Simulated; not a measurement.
W: single-point calculation

The run: single-point calculation of W (Fd-3m, 2 atoms in the cell). Method and program: DFT, PBEsol, all-electron LAPW, Ueff = 8 eV on W d.

The run did not end well. Figures and captions count atoms from 1; the log counts them from 0 in places.

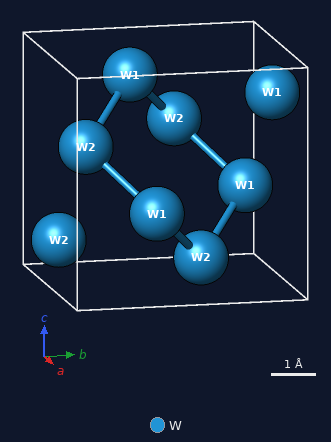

**Figure 1.** The input geometry (ball-and-stick view of the cell 4 times as large as that of the calculation, set on its symmetry axes, seen slightly off an axis; atoms are numbered from 1 in the order of the input).

Input file:
```yaml
crystal:
  lattice:
    - [0.0, 2.7164080346, 2.7164080346]
    - [2.7164080346, 0.0, 2.7164080346]
    - [2.7164080346, 2.7164080346, 0.0]
  atoms:
    - { symbol: W, position: [-0.125, -0.125, -0.125], spin: 0.2 }
    - { symbol: W, position: [0.125, 0.125, 0.125], spin: 0.2 }
kpoints:
  mp_grid: { grid: [14, 14, 14] }
scf:
  occupations: { method: methfessel_paxton, width: 0.3 }
hamiltonian:
  xc: pbesol
  pseudopotentials: { kind: all_electron, lapw: { basis_error: 0.001 } }
  hubbard: { sites: [{ species: W, l: d, u_eff: 8.0 }], double_counting: fll }
output:
  forces: true
  stress: true
  eigenvalues: true
  populations: true
magnetization:
  spin_polarized: true
```

Launched with:
```bash
dft run input.yaml --threads 1 --pin off --max-ram 2048MiB --backend cpu --events-out ev --progress --plain --runs-dir out
```

Output:
```
W: projections on atomic orbitals take those of the free atom 1s2 2s2 2p6 3s2 3p6 3d10 4s2 4p6 4d10 4f14 5s2 5p6 5d4 6s2, of charge +0.00 (hamiltonian.pseudopotentials.projection_atoms)
LAPW: plane waves up to 10.598 Å⁻¹, error target 1.0e-3 eV per atom; small_component_spin mean_spin; W in spheres of 1.176 Å, 46 of its electrons in bands, Dirac shells [] (how accurate: hamiltonian.pseudopotentials.lapw.basis_error, Limitations)
Engine: dft, aarch64-unknown-linux-gnu
Pseudopotentials: kind: all_electron
Pseudopotential: W, LAPW, valence charge 46, lapw/all_electron/scalar/gaussian/W, Koelling and Harmon's equation, gaussian nucleus
Functional definition: PBEsol
  exchange = pbesol_x
  correlation = pbesol_c
Crystal: 2 atoms, lattice volume = 40.088 Å³
Basis set: ecut = 427.9618550803287 eV, 821 PW (Γ), exchange–correlation at level 2
Bands: 56, of which v1, the nominal top of the filled ones, is band 46 counted from 1 (45 counted from 0)
Symmetry: 48 space group operations
Space group: Fd-3m (ITA 227), of the structure as read, at distance tolerance 3.4e-5 Å
Magnetic group: BNS 227.128 (UNI 1630), of the structure as read, at distance tolerance 3.4e-5 Å
k-points: 104 of 2744
Non-local potential: W, projectors of the file, none
Initial density: superposition of atomic densities (chi_scale 0.1, normalization cell)
Starting moments: Σ|m| = 0.4 μB on 2 of 2 sites
Initial wavefunctions: plane waves of lowest kinetic energy (no species holds an atomic orbital)
Functional: x = pbesol(κ = 0.804, μ = 0.12345679012345678), c = pbesol(β = 0.046)
iter 1 solved again at ethr=9.62e-4 eV; its pass at ethr=1.00e-1 eV (dr2=8.85e-1 eV) is discarded
SCF iter   1: F=—  HF=-878121.149251 eV  |F-HF|=—  |Δ(HF+E_count)|=         —  Δρ=2.43e-2 (↑2.43e-2 ↓2.31e-2)  dr2=8.87e-1  dr2_m=1.80e-4  M=0.408 μB ∫|m|=0.408 μB  β_m=1.00  ethr=9.62e-4  ⟨swp⟩=2.0  Hψ=71200  notcnv=0
preconditioner: auto → none  [metal: Δε(μ)=0.001 eV  Ē_g=30.990 eV  σ=0.300 eV  W_gap=0.00  n_scr=14 (ndim 8)  ℏωp=42.3 eV  f_vac=0.153  D(μ)=2.21/eV (n_scr^D=14)  sad-step TF]
SCF iter   2: F=—  HF=-878121.552250 eV  |F-HF|=—  |Δ(HF+E_count)|=   4.03e-1  Δρ=2.00e-2 (↑2.00e-2 ↓1.99e-2)  dr2=7.18e-1  dr2_m=1.27e-5  M=0.418 μB ∫|m|=0.419 μB  β_m=1.00  ethr=9.62e-4  ⟨swp⟩=2.0  Hψ=34284  notcnv=0
iter 3 solved again at ethr=4.64e-5 eV; its pass at ethr=7.81e-4 eV (dr2=4.26e-2 eV) is discarded
SCF iter   3: F=—  HF=-878121.592825 eV  |F-HF|=—  |Δ(HF+E_count)|=   4.06e-2  Δρ=4.88e-3 (↑4.72e-3 ↓4.88e-3)  dr2=4.26e-2  dr2_m=3.93e-6  M=0.418 μB ∫|m|=0.419 μB  β_m=0.30  ethr=4.64e-5  ⟨swp⟩=2.0  Hψ=57421  notcnv=0
SCF iter   4: F=—  HF=-878121.725070 eV  |F-HF|=—  |Δ(HF+E_count)|=   1.32e-1  Δρ=1.56e-3 (↑1.39e-3 ↓1.56e-3)  dr2=2.96e-3  dr2_m=9.62e-6  M=0.417 μB ∫|m|=0.417 μB  β_m=0.30  ethr=4.63e-5  ⟨swp⟩=2.0  Hψ=34289  notcnv=0
SCF iter   5: F=—  HF=-878121.809516 eV  |F-HF|=—  |Δ(HF+E_count)|=         —  Δρ=7.63e-4 (↑7.63e-4 ↓5.92e-4)  dr2=5.38e-4  dr2_m=1.49e-5  M=0.414 μB ∫|m|=0.415 μB  β_m=0.30  ethr=3.21e-6  ⟨swp⟩=3.0  Hψ=35517  notcnv=0
the basis was enlarged: its passes take 1.6 MiB over the memory plan, 2 of 2 planned eigensolver slots
SCF iter   6: F=—  HF=-878121.861586 eV  |F-HF|=—  |Δ(HF+E_count)|=   5.21e-2  Δρ=9.87e-4 (↑6.66e-4 ↓9.87e-4)  dr2=5.76e-4  dr2_m=1.77e-5  M=0.413 μB ∫|m|=0.413 μB  β_m=0.30  ethr=5.85e-7  ⟨swp⟩=3.0  Hψ=35613  notcnv=0
SCF iter   7: F=—  HF=-878121.896383 eV  |F-HF|=—  |Δ(HF+E_count)|=   3.48e-2  Δρ=1.43e-3 (↑1.08e-3 ↓1.43e-3)  dr2=1.31e-3  dr2_m=2.09e-5  M=0.410 μB ∫|m|=0.410 μB  β_m=0.30  ethr=5.85e-7  ⟨swp⟩=3.0  Hψ=35517  notcnv=0
SCF iter   8: F=—  HF=-878121.920704 eV  |F-HF|=—  |Δ(HF+E_count)|=   2.43e-2  Δρ=1.87e-3 (↑1.49e-3 ↓1.87e-3)  dr2=2.22e-3  dr2_m=2.39e-5  M=0.407 μB ∫|m|=0.407 μB  β_m=0.30  ethr=5.85e-7  ⟨swp⟩=3.0  Hψ=35409  notcnv=0
SCF iter   9: F=—  HF=-878121.938812 eV  |F-HF|=—  |Δ(HF+E_count)|=   1.81e-2  Δρ=2.37e-3 (↑1.97e-3 ↓2.37e-3)  dr2=3.69e-3  dr2_m=2.68e-5  M=0.403 μB ∫|m|=0.403 μB  β_m=0.30  ethr=5.85e-7  ⟨swp⟩=3.0  Hψ=35203  notcnv=0
SCF iter  10: F=—  HF=-878121.952455 eV  |F-HF|=—  |Δ(HF+E_count)|=   1.36e-2  Δρ=2.64e-3 (↑2.24e-3 ↓2.64e-3)  dr2=4.43e-3  dr2_m=2.97e-5  M=0.399 μB ∫|m|=0.399 μB  β_m=0.30  ethr=5.85e-7  ⟨swp⟩=3.0  Hψ=34868  notcnv=0
SCF iter  11: F=—  HF=-878121.963372 eV  |F-HF|=—  |Δ(HF+E_count)|=   1.09e-2  Δρ=3.00e-3 (↑2.59e-3 ↓3.00e-3)  dr2=5.53e-3  dr2_m=3.25e-5  M=0.394 μB ∫|m|=0.395 μB  β_m=0.30  ethr=5.85e-7  ⟨swp⟩=2.5  Hψ=34470  notcnv=0
SCF iter  12: F=—  HF=-878121.971741 eV  |F-HF|=—  |Δ(HF+E_count)|=   8.37e-3  Δρ=2.82e-3 (↑2.41e-3 ↓2.82e-3)  dr2=4.79e-3  dr2_m=3.49e-5  M=0.389 μB ∫|m|=0.390 μB  β_m=0.30  ethr=5.85e-7  ⟨swp⟩=2.4  Hψ=34382  notcnv=0
SCF iter  13: F=—  HF=-878121.978311 eV  |F-HF|=—  |Δ(HF+E_count)|=   6.57e-3  Δρ=2.44e-3 (↑2.02e-3 ↓2.44e-3)  dr2=3.44e-3  dr2_m=3.70e-5  M=0.384 μB ∫|m|=0.385 μB  β_m=0.30  ethr=5.85e-7  ⟨swp⟩=2.1  Hψ=34308  notcnv=0
SCF iter  14: F=—  HF=-878121.983384 eV  |F-HF|=—  |Δ(HF+E_count)|=   5.07e-3  Δρ=1.57e-3 (↑1.15e-3 ↓1.57e-3)  dr2=1.22e-3  dr2_m=3.89e-5  M=0.379 μB ∫|m|=0.379 μB  β_m=0.30  ethr=5.85e-7  ⟨swp⟩=2.4  Hψ=34379  notcnv=0
SCF iter  15: F=—  HF=-878121.987942 eV  |F-HF|=—  |Δ(HF+E_count)|=   4.56e-3  Δρ=8.74e-4 (↑4.91e-4 ↓8.74e-4)  dr2=2.61e-4  dr2_m=3.98e-5  M=0.374 μB ∫|m|=0.374 μB  β_m=0.30  ethr=5.85e-7  ⟨swp⟩=2.0  Hψ=34272  notcnv=0
SCF iter  16: F=—  HF=-878121.991996 eV  |F-HF|=—  |Δ(HF+E_count)|=   4.05e-3  Δρ=6.65e-4 (↑3.44e-4 ↓6.65e-4)  dr2=1.07e-4  dr2_m=3.96e-5  M=0.368 μB ∫|m|=0.369 μB  β_m=0.30  ethr=2.83e-7  ⟨swp⟩=2.3  Hψ=34336  notcnv=0
SCF iter  17: F=—  HF=-878121.995488 eV  |F-HF|=—  |Δ(HF+E_count)|=   3.49e-3  Δρ=6.54e-4 (↑3.46e-4 ↓6.54e-4)  dr2=1.03e-4  dr2_m=3.86e-5  M=0.364 μB ∫|m|=0.364 μB  β_m=0.30  ethr=1.16e-7  ⟨swp⟩=2.7  Hψ=34906  notcnv=0
SCF iter  18: F=—  HF=-878121.998488 eV  |F-HF|=—  |Δ(HF+E_count)|=   3.00e-3  Δρ=7.18e-4 (↑4.11e-4 ↓7.18e-4)  dr2=1.45e-4  dr2_m=3.71e-5  M=0.359 μB ∫|m|=0.359 μB  β_m=0.30  ethr=1.12e-7  ⟨swp⟩=2.6  Hψ=34858  notcnv=0
SCF iter  19: F=—  HF=-878122.001082 eV  |F-HF|=—  |Δ(HF+E_count)|=   2.59e-3  Δρ=8.48e-4 (↑5.50e-4 ↓8.48e-4)  dr2=2.53e-4  dr2_m=3.54e-5  M=0.354 μB ∫|m|=0.355 μB  β_m=0.30  ethr=1.12e-7  ⟨swp⟩=2.6  Hψ=34805  notcnv=0
SCF iter  20: F=—  HF=-878122.003292 eV  |F-HF|=—  |Δ(HF+E_count)|=   2.21e-3  Δρ=8.59e-4 (↑5.66e-4 ↓8.59e-4)  dr2=2.67e-4  dr2_m=3.33e-5  M=0.350 μB ∫|m|=0.350 μB  β_m=0.30  ethr=1.12e-7  ⟨swp⟩=2.5  Hψ=34755  notcnv=0
SCF iter  21: F=—  HF=-878122.005343 eV  |F-HF|=—  |Δ(HF+E_count)|=   2.05e-3  Δρ=1.34e-3 (↑1.04e-3 ↓1.34e-3)  dr2=8.30e-4  dr2_m=3.10e-5  M=0.345 μB ∫|m|=0.346 μB  β_m=0.30  ethr=1.12e-7  ⟨swp⟩=2.5  Hψ=34429  notcnv=0
SCF iter  22: F=—  HF=-878122.006865 eV  |F-HF|=—  |Δ(HF+E_count)|=   1.52e-3  Δρ=9.95e-4 (↑7.11e-4 ↓9.95e-4)  dr2=4.09e-4  dr2_m=2.84e-5  M=0.342 μB ∫|m|=0.342 μB  β_m=0.30  ethr=1.12e-7  ⟨swp⟩=2.5  Hψ=34665  notcnv=0
SCF iter  23: F=—  HF=-878122.008453 eV  |F-HF|=—  |Δ(HF+E_count)|=   1.59e-3  Δρ=1.49e-3 (↑1.22e-3 ↓1.49e-3)  dr2=1.10e-3  dr2_m=2.60e-5  M=0.338 μB ∫|m|=0.338 μB  β_m=0.30  ethr=1.12e-7  ⟨swp⟩=2.1  Hψ=34276  notcnv=0
SCF iter  24: F=—  HF=-878122.009455 eV  |F-HF|=—  |Δ(HF+E_count)|=   1.00e-3  Δρ=9.24e-4 (↑6.60e-4 ↓9.24e-4)  dr2=3.57e-4  dr2_m=2.33e-5  M=0.335 μB ∫|m|=0.335 μB  β_m=0.30  ethr=1.12e-7  ⟨swp⟩=2.5  Hψ=34550  notcnv=0
SCF iter  25: F=—  HF=-878122.010498 eV  |F-HF|=—  |Δ(HF+E_count)|=   1.04e-3  Δρ=9.96e-4 (↑7.37e-4 ↓9.96e-4)  dr2=4.36e-4  dr2_m=2.08e-5  M=0.331 μB ∫|m|=0.332 μB  β_m=0.30  ethr=1.12e-7  ⟨swp⟩=2.0  Hψ=34263  notcnv=0
Mixer restart at iter 25: flushing history
spin-set hold released at iteration 25 (site moments' squared step at or under half its running peak, from the soft ceiling on): the magnetisation degrees of freedom join the quasi-Newton model from the next iteration; the mixer history was flushed
SCF iter  26: F=—  HF=-878122.011326 eV  |F-HF|=—  |Δ(HF+E_count)|=   8.28e-4  Δρ=8.23e-4 (↑5.78e-4 ↓8.23e-4)  dr2=2.81e-4  dr2_m=1.84e-5  M=0.329 μB ∫|m|=0.329 μB  β_m=0.33  ethr=1.12e-7  ⟨swp⟩=2.0  Hψ=34263  notcnv=0
SCF iter  27: F=—  HF=-878121.969163 eV  |F-HF|=—  |Δ(HF+E_count)|=         —  Δρ=4.94e-4 (↑3.54e-4 ↓4.94e-4)  dr2=8.35e-5  dr2_m=2.24e-5  M=0.312 μB ∫|m|=0.313 μB  β_m=0.65  ethr=1.12e-7  ⟨swp⟩=3.0  Hψ=35656  notcnv=0
Mixer restart at iter 27: flushing history
iteration 27: the input's own smearing fills from here on; a Gaussian of 0.3 eV has filled iterations ahead of it
SCF iter  28: F=—  HF=-878121.970308 eV  |F-HF|=—  |Δ(HF+E_count)|=   1.14e-3  S|Δr|=    0.00e0  Δρ=4.06e-4 (↑2.80e-4 ↓4.06e-4)  dr2=4.77e-5  dr2_m=1.71e-5  M=0.305 μB ∫|m|=0.305 μB  β_m=0.33  ethr=9.08e-8  ⟨swp⟩=2.8  Hψ=34968  notcnv=0
SCF iter  29: F=—  HF=-878121.971716 eV  |F-HF|=—  |Δ(HF+E_count)|=   1.41e-3  S|Δr|=    0.00e0  Δρ=2.90e-4 (↑1.76e-4 ↓2.90e-4)  dr2=2.07e-5  dr2_m=8.96e-6  M=0.293 μB ∫|m|=0.293 μB  β_m=0.36  ethr=5.19e-8  ⟨swp⟩=3.0  Hψ=35574  notcnv=0
SCF iter  30: F=—  HF=-878121.972718 eV  |F-HF|=—  |Δ(HF+E_count)|=   1.00e-3  S|Δr|=    0.00e0  Δρ=8.91e-5 (↑5.92e-5 ↓8.91e-5)  dr2=7.92e-7  dr2_m=1.58e-6  M=0.277 μB ∫|m|=0.278 μB  β_m=0.57  ethr=2.25e-8  ⟨swp⟩=3.0  Hψ=35873  notcnv=0
```

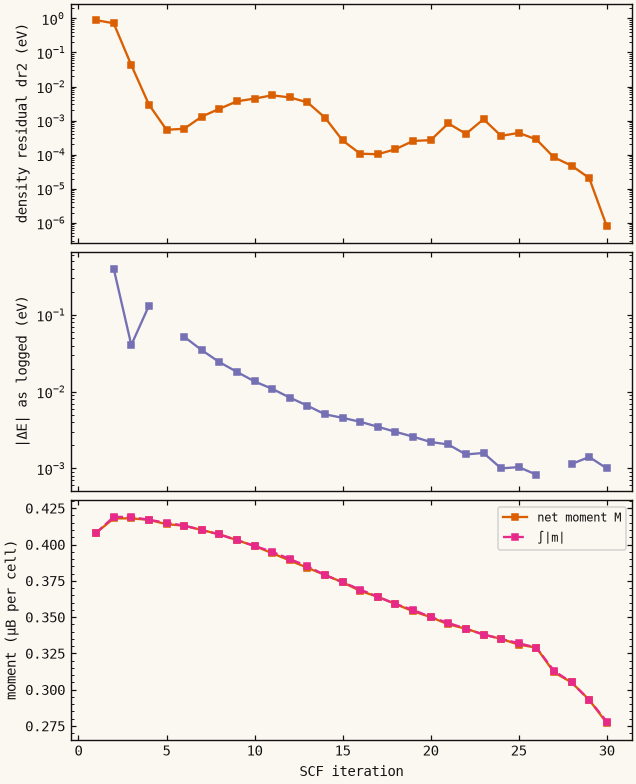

**Figure 2.** Convergence of the self-consistent field: density residual dr2, size of the energy change and magnetic moment against the SCF iteration. The run ended after 30 iterations. The net moment goes from 0.4 to 0.3 μB per cell.

What the run reported:

| quantity | value |
| --- | --- |
| outcome | stopped at the time limit |
| space group (tolerance 0.01 Å) | Fd-3m (227) |
| hardware | 1 thread of Arm Neoverse V1, 112 GiB of memory available, shared host |
| wall time | 9 min |
| peak memory | 1.4 GiB |

Diagnosis:

Settings chosen away from the usual ones: scf.occupations.method = "methfessel_paxton", scf.occupations.width = 0.3, hamiltonian.hubbard = {"sites": [{"species": "W", "l": "d", "u_eff": 8.0}], "double_counting": "fll"}, magnetization = {"spin_polarized": true}. The run was cut off by its time limit, so the output is incomplete.
